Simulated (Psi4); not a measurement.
# SF2: property calculation

The run: property calculation of SF2 (sulfur difluoride), SMILES FSF. Method and program: PBE0/cc-pVTZ, RKS (Psi4 1.11).

The geometry comes from this level: PBE0-D4/def2-TZVP.

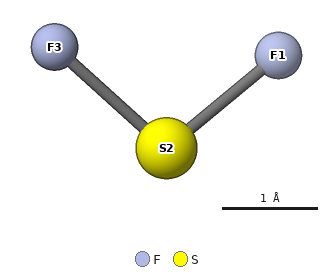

**Figure 1.** The structure as given in the input (ball-and-stick view, seen at an oblique angle; atoms are numbered from 1 in the order of the input). Bond lengths as drawn: F–S 1.59 Å.

**Input (job.inp)**
```
memory 1.6 GB

molecule {
  0 1
  F      0.440140     1.116450     0.365400
  S     -0.601990     0.126530    -0.315250
  F      0.161840    -1.242970    -0.050150
  units angstrom
  symmetry c1
}

set {
  basis cc-pVTZ
  reference rks
  puream true
  scf_type pk
  dft_radial_points 99
  dft_spherical_points 590
}

e_tot, wfn = energy("pbe0", return_wfn=True)
oeprop(wfn, "DIPOLE", "QUADRUPOLE", "MULLIKEN_CHARGES", "LOWDIN_CHARGES", title="PBE0")
print_variables()
```

Run on 1 thread of Intel Xeon @ 2.70GHz, 189 GiB of memory available, shared host.

Run as:
```bash
psi4 -n 1 job.inp job.out
```

**Output**
```
Psi4 1.11 release

   => Loading Basis Set <=

    Name: CC-PVTZ
    Role: ORBITAL
    Keyword: BASIS

         ---------------------------------------------------------
                                   SCF
                              RKS Reference
                        1 Threads,   1525 MiB Core
         ---------------------------------------------------------

  ==> Geometry <==

    Molecular point group: c1
    Full point group: Cs

    Geometry (in Angstrom), charge = 0, multiplicity = 1:

       Center              X                  Y                   Z               Mass
    ------------   -----------------  -----------------  -----------------  -----------------
         F            0.687493677557     1.098210592864    -0.000000000000    18.998403162730
         S           -0.553444899360     0.103558686858     0.000000000000    31.972071174400
         F            0.243888795058    -1.272487645446     0.000000000000    18.998403162730

  Running in c1 symmetry.

  Rotational constants: A =      0.90318  B =      0.30508  C =      0.22805 [cm^-1]
  Rotational constants: A =  27076.60465  B =   9146.00370  C =   6836.68951 [MHz]
  Nuclear repulsion =  113.601141047721853

  Charge       = 0
  Multiplicity = 1
  Electrons    = 34
  Nalpha       = 17
  Nbeta        = 17

  ==> Algorithm <==

  SCF Algorithm Type is PK.
  DIIS enabled.
  MOM disabled.
  Fractional occupation disabled.
  Guess Type is SAD.
  Energy threshold   = 1.00e-06
  Density threshold  = 1.00e-06
  Integral threshold = 1.00e-12

  ==> Primary Basis <==

  Basis Set: CC-PVTZ
    Blend: CC-PVTZ
    Number of shells: 32
    Number of basis functions: 94
    Number of Cartesian functions: 109
    Spherical Harmonics?: true
    Max angular momentum: 3

  ==> DFT Potential <==

   => LibXC <=

    Version 7.1.2

   => Composite Functional: PBE0 <=

    PBE0 Hyb-GGA Exchange-Correlation Functional

    Deriv               =              1
    GGA                 =           TRUE
    Meta                =          FALSE

    Exchange Hybrid     =           TRUE
    MP2 Hybrid          =          FALSE

   => Exchange Functionals <=

    0.7500   Perdew, Burke & Ernzerhof

   => Exact (HF) Exchange <=

    0.2500               HF

   => Correlation Functionals <=

    1.0000   Perdew, Burke & Ernzerhof

   => LibXC Density Thresholds  <==

    XC_HYB_GGA_XC_PBEH:  1.00E-15

   => Molecular Quadrature <=

    Radial Scheme          =       TREUTLER
    Pruning Scheme         =           NONE
    Nuclear Scheme         =       TREUTLER

    Blocking Scheme        =         OCTREE
    BS radius alpha        =              1
    Pruning alpha          =              1
    Radial Points          =             99
    Spherical Points       =            590
    Total Points           =         167474
    Total Blocks           =           1316
    Max Points             =            256
    Max Functions          =             94
    Weights Tolerance      =       1.00E-15

  ==> Integral Setup <==

  Using in-core PK algorithm.
   Calculation information:
      Number of atoms:                   3
      Number of AO shells:              32
      Number of primitives:            112
      Number of atomic orbitals:       109
      Number of basis functions:        94

      Integral cutoff                 1.00e-12
      Number of threads:                 1

  Performing in-core PK
  Using 19940690 doubles for integral storage.
  We computed 136181 shell quartets total.
  Whereas there are 139656 unique shell quartets.

  ==> DiskJK: Disk-Based J/K Matrices <==

    J tasked:                  Yes
    K tasked:                  Yes
    wK tasked:                  No
    Memory [MiB]:              762
    Schwarz Cutoff:          1E-12

  Cached 100.0% of DFT collocation blocks in 0.373 [GiB].

  Minimum eigenvalue in the overlap matrix is 8.1128232417E-03.
  Reciprocal condition number of the overlap matrix is 2.1835548578E-03.
    Using symmetric orthogonalization.

  ==> Pre-Iterations <==

  SCF Guess: Superposition of Atomic Densities via on-the-fly atomic UHF (no occupation information).

   -------------------------
    Irrep   Nso     Nmo
   -------------------------
     A         94      94
   -------------------------
    Total      94      94
   -------------------------

  ==> Iterations <==

                        Total Energy        Delta E     RMS |[F,P]|

   @RKS iter SAD:  -597.39549464537151   -5.97395e+02   0.00000e+00
   @RKS iter   1:  -597.54876870414091   -1.53274e-01   4.12463e-03 DIIS/ADIIS
   @RKS iter   2:  -597.50464268195958    4.41260e-02   5.77686e-03 DIIS/ADIIS
   @RKS iter   3:  -597.58691656215171   -8.22739e-02   6.50712e-04 DIIS/ADIIS
   @RKS iter   4:  -597.58822574595263   -1.30918e-03   6.25767e-05 DIIS
   @RKS iter   5:  -597.58824150091948   -1.57550e-05   1.08402e-05 DIIS
   @RKS iter   6:  -597.58824198550508   -4.84586e-07   5.63381e-07 DIIS
  Energy and wave function converged.

  ==> Post-Iterations <==

   Electrons on quadrature grid:
      Ntotal   =   34.0000007205 ; deviation = 7.205e-07

    Orbital Energies [Eh]
    ---------------------

    Doubly Occupied:

       1A    -89.186676     2A    -24.818723     3A    -24.818720
       4A     -8.132284     5A     -6.073704     6A     -6.069311
       7A     -6.055213     8A     -1.304163     9A     -1.262871
      10A     -0.761393    11A     -0.588353    12A     -0.544989
      13A     -0.529454    14A     -0.481665    15A     -0.465936
      16A     -0.445744    17A     -0.262105

    Virtual:

      18A     -0.055693    19A     -0.013844    20A      0.275402
      21A      0.281462    22A      0.290641    23A      0.300370
      24A      0.375689    25A      0.377729    26A      0.411887
      27A      0.446327    28A      0.542681    29A      0.719757
      30A      0.786536    31A      0.800941    32A      0.802551
      33A      0.836002    34A      0.903284    35A      1.314089
      36A      1.394067    37A      1.419969    38A      1.436097
      39A      1.470034    40A      1.471953    41A      1.498873
      42A      1.577566    43A      1.601463    44A      1.608837
      45A      1.611566    46A      1.695519    47A      1.783746
      48A      1.800653    49A      1.869999    50A      1.951463
      51A      2.020309    52A      2.037379    53A      2.133755
      54A      2.252580    55A      2.428635    56A      2.527694
      57A      2.570519    58A      2.576070    59A      2.620649
      60A      2.728065    61A      2.960377    62A      3.883833
      63A      4.561948    64A      4.582266    65A      4.588223
      66A      4.643122    67A      5.240845    68A      5.413228
      69A      6.815048    70A      6.818756    71A      6.831819
      72A      6.843042    73A      6.843699    74A      6.844458
      75A      6.844630    76A      6.873107    77A      6.902670
      78A      6.905589    79A      6.921142    80A      6.938313
      81A      7.002441    82A      7.006249    83A      8.237418
      84A      8.263554    85A      8.270724    86A      8.275199
      87A      8.464240    88A      8.532029    89A      8.537347
      90A      8.642885    91A      8.715499    92A      8.825710
      93A     10.583711    94A     10.811032

    Final Occupation by Irrep:
              A
    DOCC [    17 ]
    NA   [    17 ]
    NB   [    17 ]

  @RKS Final Energy:  -597.58824198550508

   => Energetics <=

    Nuclear Repulsion Energy =            113.6011410477218533
    One-Electron Energy =               -1053.9507067894412558
    Two-Electron Energy =                 377.7594842394918828
    DFT Exchange-Correlation Energy =     -34.9981604832776583
    Empirical Dispersion Energy =           0.0000000000000000
    VV10 Nonlocal Energy =                  0.0000000000000000
    Total Energy =                       -597.5882419855051921

Computation Completed

Properties will be evaluated at   0.000000,   0.000000,   0.000000 [a0]

Properties computed using the SCF density matrix

 Multipole Moments:

 ------------------------------------------------------------------------------------
     Multipole            Electronic (a.u.)      Nuclear  (a.u.)        Total (a.u.)
 ------------------------------------------------------------------------------------

 L = 1.  Multiply by 2.5417464519 to convert [e a0] to [Debye]
 Dipole X            :          0.4862554           -0.8932284           -0.4069731
 Dipole Y            :         -0.0910000            0.1671378            0.0761378
 Dipole Z            :         -0.0000000            0.0000000           -0.0000000
 Magnitude           :                                                    0.4140339

 ------------------------------------------------------------------------------------

	total time  =          8 seconds =       0.13 minutes

Properties will be evaluated at   0.000000,   0.000000,   0.000000 [a0]

Properties computed using the PBE0 density matrix

 Multipole Moments:

 ------------------------------------------------------------------------------------
     Multipole            Electronic (a.u.)      Nuclear  (a.u.)        Total (a.u.)
 ------------------------------------------------------------------------------------

 L = 1.  Multiply by 2.5417464519 to convert [e a0] to [Debye]
 Dipole X            :          0.4862554           -0.8932284           -0.4069731
 Dipole Y            :         -0.0910000            0.1671378            0.0761378
 Dipole Z            :         -0.0000000            0.0000000           -0.0000000
 Magnitude           :                                                    0.4140339

 L = 2.  Multiply by 1.3450342976 to convert [e a0^2] to [Debye ang]
 Quadrupole XX       :        -50.2495791           34.6035604          -15.6460187
 Quadrupole XY       :        -11.2118533           11.0166701           -0.1951833
 Quadrupole XZ       :         -0.0000000           -0.0000000           -0.0000000
 Quadrupole YY       :       -108.0689961           91.4164465          -16.6525495
 Quadrupole YZ       :         -0.0000000           -0.0000000           -0.0000000
 Quadrupole ZZ       :        -17.1394537            0.0000000          -17.1394537
 Traceless XX        :          8.2364305           -7.4031086            0.8333219
 Traceless YY        :        -49.5829864           49.4097776           -0.1732089
 Traceless ZZ        :         41.3465559          -42.0066690           -0.6601130

 ------------------------------------------------------------------------------------
  Mulliken Charges: (a.u.)
   Center  Symbol    Alpha    Beta     Spin     Total
       1     F     4.61195  4.61195  0.00000 -0.22390
       2     S     7.77610  7.77610  0.00000  0.44779
       3     F     4.61195  4.61195  0.00000 -0.22389

   Total alpha = 17.00000, Total beta = 17.00000, Total charge = -0.00000

  Lowdin Charges: (a.u.)
   Center  Symbol    Alpha    Beta     Spin     Total
       1     F     4.52444  4.52444  0.00000 -0.04888
       2     S     7.95112  7.95112  0.00000  0.09776
       3     F     4.52444  4.52444  0.00000 -0.04887

  Total alpha = 17.00000, Total beta = 17.00000, Total charge = -0.00000

  Variable Map:
  ----------------------------------------------------------------------------
  "CURRENT ENERGY"              =>    -597.588241985505
  "CURRENT REFERENCE ENERGY"    =>    -597.588241985505
  "DD SOLVATION ENERGY"         =>       0.000000000000
  "DFT FUNCTIONAL TOTAL ENERGY" =>    -597.588241985505
  "DFT TOTAL ENERGY"            =>    -597.588241985505
  "DFT VV10 ENERGY"             =>       0.000000000000
  "DFT XC ENERGY"               =>     -34.998160483278
  "GRID ELECTRONS ALPHA"        =>      17.000000360226
  "GRID ELECTRONS BETA"         =>      17.000000360226
  "GRID ELECTRONS TOTAL"        =>      34.000000720452
  "NUCLEAR REPULSION ENERGY"    =>     113.601141047722
  "ONE-ELECTRON ENERGY"         =>   -1053.950706789441
  "PCM POLARIZATION ENERGY"     =>       0.000000000000
  "PE ENERGY"                   =>       0.000000000000
  "SCF ITERATION ENERGY"        =>    -597.588241985505
  "SCF ITERATIONS"              =>       6.000000000000
  "SCF TOTAL ENERGY"            =>    -597.588241985505
  "TWO-ELECTRON ENERGY"         =>     377.759484239492
  "XC GRID RADIAL POINTS"       =>      99.000000000000
  "XC GRID SPHERICAL POINTS"    =>     590.000000000000
  "XC GRID TOTAL POINTS"        =>  167474.000000000000

  Array Variable Map:
  ----------------------------------------------------------------------------
  "CURRENT DIPOLE"              =>      -0.406973089141 ... -0.000000000000 1 by 3
  "PBE0 DIPOLE"                 =>      -0.406973089141 ... -0.000000000000 1 by 3
  "PBE0 QUADRUPOLE"             =>     -15.646018717953 ... -17.139453685172 1 by 6
  "SCF DIPOLE"                  =>      -0.406973089141 ... -0.000000000000 1 by 3
  "SCF TOTAL ENERGIES"          =>    -597.395494645372 ... -597.588241985505 1 by 7

    Psi4 run time: 0:00:08.83
```

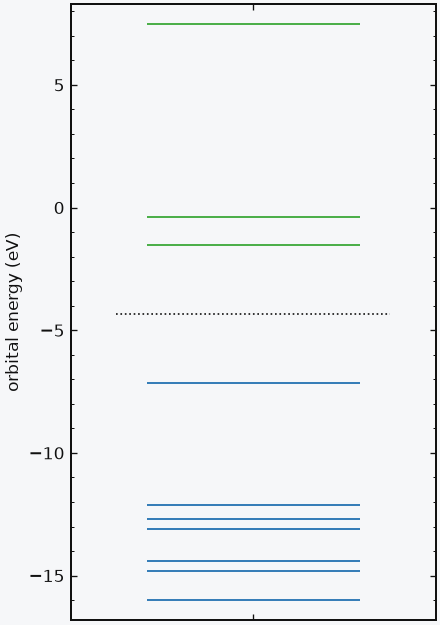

**Figure 2.** Orbital energies near the frontier; the dotted line parts filled from empty levels, and levels within 0.02 eV of each other stand side by side. Highest filled −7.13 eV, lowest empty −1.52 eV, 5.61 eV apart.

**Results in brief**

| quantity | value |
| --- | --- |
| outcome | converged |
| total energy | −597.588242 hartree |
| basis functions | 94 |
| HOMO | −7.13 eV |
| LUMO | −1.52 eV |
| dipole moment | 1.05 D |
| wall time | 11 s |
| peak memory | 0.94 GiB |
